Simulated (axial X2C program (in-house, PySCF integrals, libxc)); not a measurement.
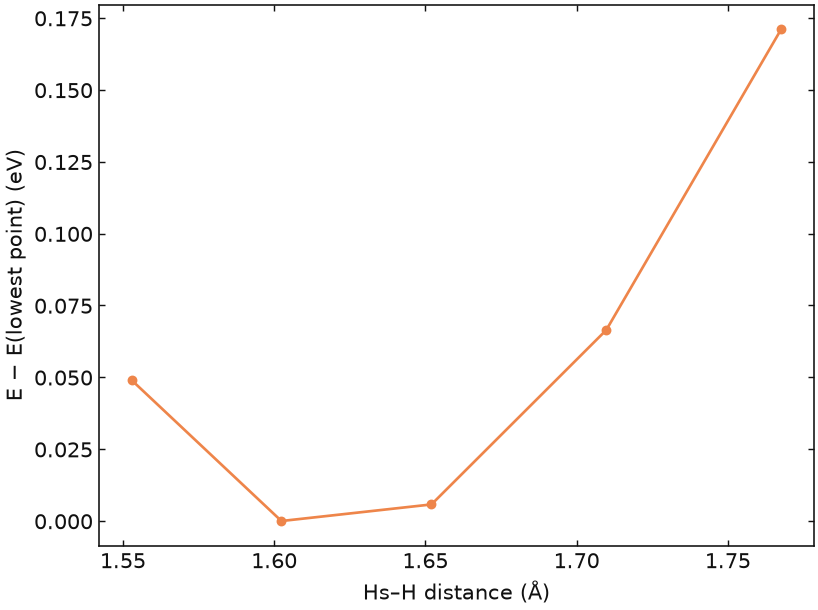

*Energy at 5 bond lengths, for one set of occupations held fixed; the line joins the points.*

A polynomial of degree 3 through 5 points gives rₑ = 1.621 Å, ωₑ = 2348 cm⁻¹ and Bₑ = 6.391 cm⁻¹. The minimum lies 2.39 eV below Hs + H, each computed as one determinant at the same level.

**Relativistic diatomic calculation for HsH**

- system: HsH, single determinant with M_S = 3/2 and |Λ| = 1.
- method: PBE0, spin-free X2C-1e, Hs dyall-cv3z, H dyall-v3z (cores contracted) (axial X2C program (in-house, PySCF integrals, libxc))

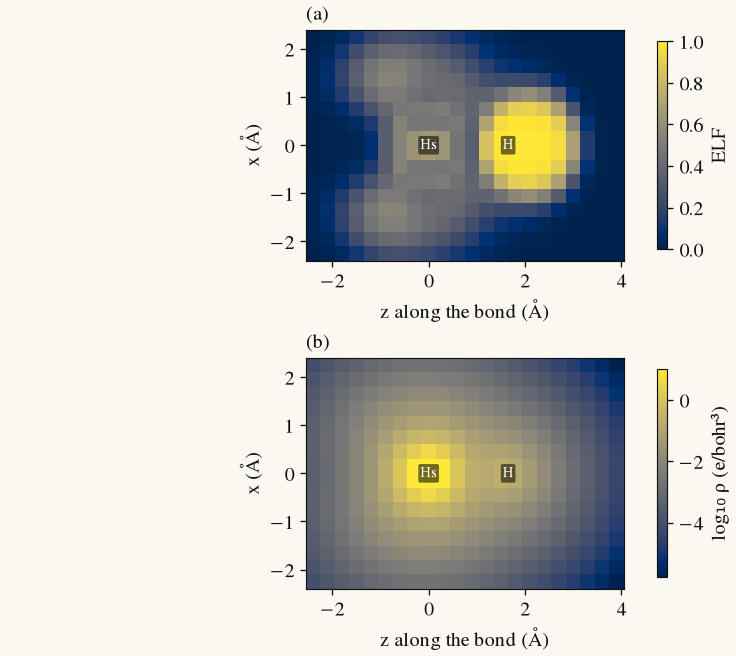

*(a) electron localisation function; (b) electron density on a logarithmic scale, in a plane that holds the axis, at 1.65 Å, on points 0.3 Å apart (one half computed, the other mirrored); the structure near the nuclei is finer than these points.*

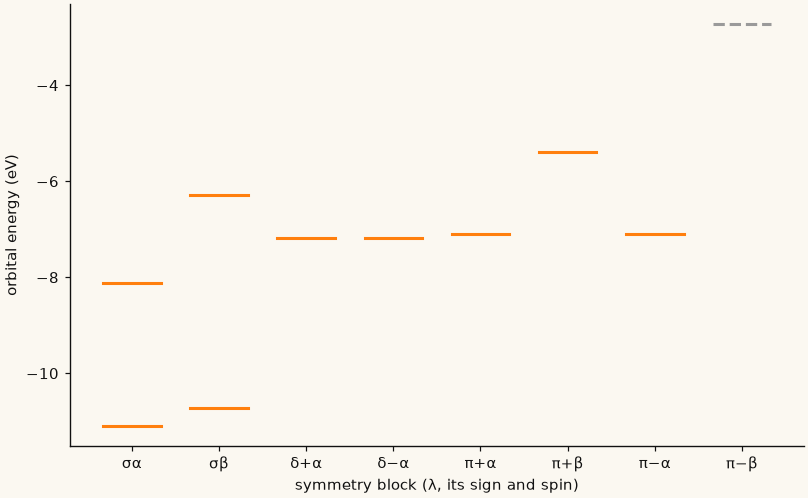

*Orbital energies near the frontier at 1.65 Å, filled (solid) and empty (dashed); a label such as π−α means λ = −1 and α spin.*

The highest filled orbital (π+β; 95 % Hs d, 4 % H p) lies at −5.39 eV, the lowest empty one (π−β; 95 % Hs d, 4 % H p) at −2.73 eV.

These pictures come from the run below.

**Input**
```
{"zs": [108, 1], "q": 0, "bas": ["dyall-cv3z", "dyall-v3z"], "levels": ["PBE0", "HF", "BP86"], "cc": true, "r0": 1.66, "thr": -2.0, "nmax": 90, "npts": 10, "nst": 2, "ntry": 6}
```

The line is the task of a batch: nuclear charges, charge, bases, the levels to run, a first guess of the distance and further settings. This report covers PBE0 without spin-orbit coupling. The log is that of the reference distance 1.652 Å.

Launched within a batch (the task file carries these settings):
```bash
python <driver script> task.json out
```

**Log**
```
spin-free X2C-1e  PBE0
basis functions 238  fitting functions 1036  grid points 5065
iter        total energy     max residual
   1     -42616.080464772     3.38e+00
   2     -42616.209736512     3.30e-03
   3     -42616.209877421     3.99e-03
   4     -42616.209886324     5.37e-04
   5     -42616.209887342     5.50e-04
   6     -42616.209887843     1.07e-04
   7     -42616.209887936     1.26e-04
   8     -42616.209887974     1.42e-05
   9     -42616.209887975     4.38e-06
converged
one-electron -57506.60760096  Coulomb 15521.62560158  exact exchange -163.22416947  xc functional -502.59883945  nuclear repulsion 34.59512033
```

**The points of the curve**

```csv
R (Å),E (hartree),"dipole (D; origin at the first atom, positive when the second is positive)",highest filled (eV),lowest empty (eV)
1.553,−42616.208299,−0.69,−5.37,−2.72
1.602,−42616.210100,−0.70,−5.38,−2.72
1.652,−42616.209888,−0.71,−5.39,−2.73
1.710,−42616.207658,−0.72,−5.41,−2.75
1.768,−42616.203814,−0.74,−5.43,−2.77
```

**Key numbers**

- outcome: converged
- bond length rₑ: 1.621 Å
- ωₑ: 2348 cm⁻¹
- energy at the minimum: −42616.21023 hartree
- depth below the fragments: 2.39 eV
- largest ⟨S²⟩ along the curve: 3.79
- hardware: 1 thread of INTEL XEON PLATINUM @ 2.10GHz (Emerald Rapids), 24 GiB of memory available, shared host
- wall time: 7.9 s
- peak memory: 0.64 GiB

**Remarks**

To bear in mind: 5 of the 10 points asked for were kept.
